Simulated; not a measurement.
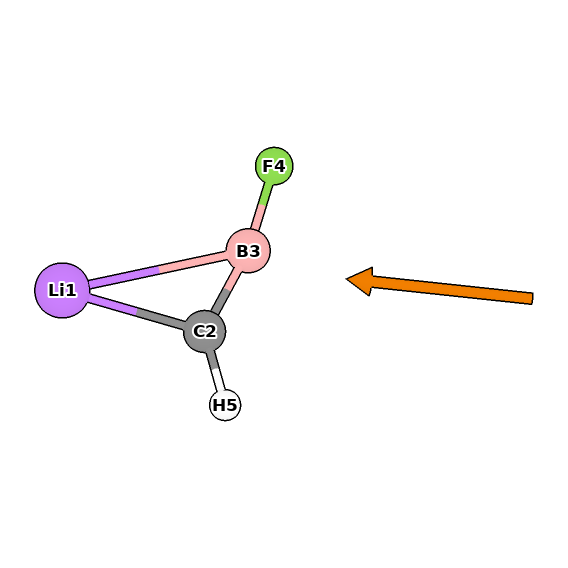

The arrow beside the molecule shows the direction of the dipole moment, from the negative to the positive end (its length means nothing). The geometry was computed by an optimisation with PBE-D4/def2-SVP. No frequency run is at hand to confirm it as a minimum. Method: RKS PBE-D4/def2-SVP.

> Estimate the dipole moment.

5.70 D; it points from the side of F4 to the side of Li1 (the outermost atoms at the two ends).

Run time: the run behind this (5 atoms in its input) took 36 s of wall time on 2 threads of Arm Neoverse V1. The host was shared, and the program was a development build.
